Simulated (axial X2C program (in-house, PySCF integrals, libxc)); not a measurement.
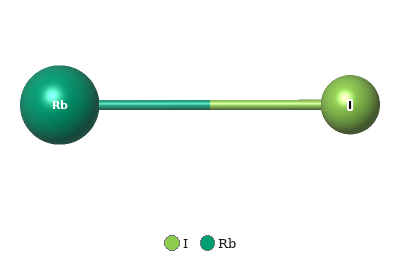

**Figure 1.** The molecule at the reference distance of 3.748 Å.

**Run report: IRb⁺, relativistic diatomic calculation**

System: IRb⁺. The reference is closed-shell IRb²⁺; the roots are the vertical energy changes on adding an electron to it, which gives states of IRb⁺. The distance is the PBE0 minimum at charge 1.
Method: EOM-EA-CCSD, two-component X2C with atomic mean-field Coulomb and Gaunt terms, I dyall-acv3z, Rb dyall-acv3z (cores contracted) (axial X2C program (in-house, PySCF integrals, libxc)).

**Input**
```
{"zs": [53, 37], "q": 1, "bas": ["dyall-acv3z", "dyall-acv3z"], "r0": 3.43, "eom": "ea", "thr": -2.0, "nmax": 92, "grid": [1, 0.96, 1.045, 0.92, 1.09, 1.15]}
```

The line is the task of a batch: nuclear charges, charge, bases, a first guess of the distance and further settings. This report covers the levels named above. The log is that of the reference distance 3.748 Å.

Launched within a batch (the task file carries these settings):
```bash
python <driver script> task.json out
```

**The program's output**
```
two-component X2C + atomic mean field  HF
basis functions 277  fitting functions 1404  grid points 5810
iter        total energy     max residual
   1     -10087.170522248     4.10e-01
   2     -10087.197011233     6.96e-03
   3     -10087.197281831     3.57e-03
   4     -10087.197302209     7.29e-04
   5     -10087.197303537     6.30e-05
   6     -10087.197303564     1.31e-05
   7     -10087.197303567     6.30e-06
   8     -10087.197303567     1.89e-06
converged
one-electron -14388.33688003  Coulomb 4309.39421139  exact exchange -279.58820009  xc functional 0.00000000  nuclear repulsion 276.87206793  atomic mean-field constant -5.53850276
correlated 14  virtual 362  natural virtual 92  E(MP2) -0.291581130  MP2 remainder -0.043798334
iter   CCSD correlation   residual
   1     -0.277639164   1.52e-01
   2     -0.290619749   9.75e-02
   3     -0.295289235   6.60e-02
   4     -0.297168042   3.32e-02
   5     -0.297699354   1.87e-02
   6     -0.298213448   1.40e-02
   7     -0.298509124   8.91e-03
   8     -0.298521953   4.20e-03
   9     -0.298535046   2.68e-03
  10     -0.298540543   1.94e-03
  11     -0.298551588   1.06e-03
  12     -0.298560014   3.69e-04
  13     -0.298565849   1.83e-04
  14     -0.298571118   1.08e-04
  15     -0.298574967   6.78e-05
  16     -0.298577159   4.04e-05
  17     -0.298577870   2.55e-05
  18     -0.298578309   1.98e-05
  19     -0.298578906   1.46e-05
  20     -0.298579222   6.98e-06
  21     -0.298579284   2.69e-06
  22     -0.298579291   1.43e-06
(T) -0.010618929748995995  T1 0.0056  D1 0.0096  max T2 0.289
EOM-EA-CCSD roots
2*Omega      energy/Eh   energy/eV  one-particle weight
    1      -0.43996688    -11.9721      0.001
    1      -0.40433635    -11.0026      0.001
    1      -0.27555619     -7.4983      0.979
    1      -0.23046626     -6.2713      0.934
    1      -0.22149401     -6.0272      0.430
    3      -0.52165138    -14.1949      0.948
    3      -0.22722555     -6.1831      0.450
    3      -0.22292682     -6.0661      0.264
    3      -0.21826335     -5.9392      0.288
    5      -0.22829085     -6.2121      0.000
    5      -0.18697475     -5.0878      0.718
    7      -0.18226028     -4.9596      0.000
```

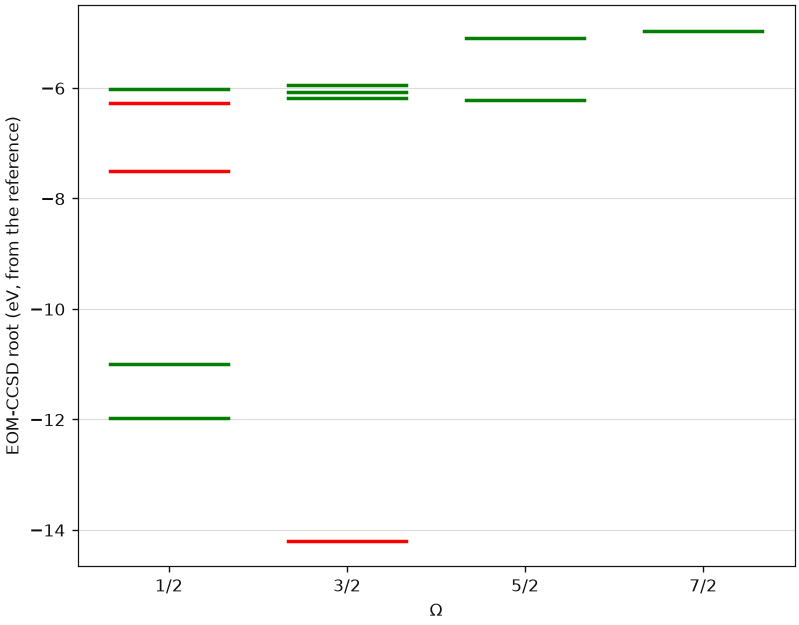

**Figure 2.** EOM-CCSD roots by Ω at 3.75 Å; roots whose one-particle weight is under 0.8 have the second colour. The lowest has Ω = 3/2 and lies at −14.195 eV, with one-particle weight 0.95. 9 of the 12 roots are less well described at this level.

**Results in brief**

- outcome: converged
- HF energy of the reference IRb²⁺: −10087.19730 hartree
- MP2 energy of the reference IRb²⁺: −10087.48888 hartree
- CCSD energy of the reference IRb²⁺ (with the MP2 share of the virtual spinors left out of the coupled-cluster step): −10087.53968 hartree
- CCSD(T) energy of the reference IRb²⁺: −10087.55030 hartree
- T1 diagnostic (spinor form; for a closed shell √2 times the usual value): 0.006
- hardware: 1 thread of Intel Xeon (Granite Rapids), 16 GiB of memory available, shared host
- wall time: 35 s
- peak memory: 0.97 GiB
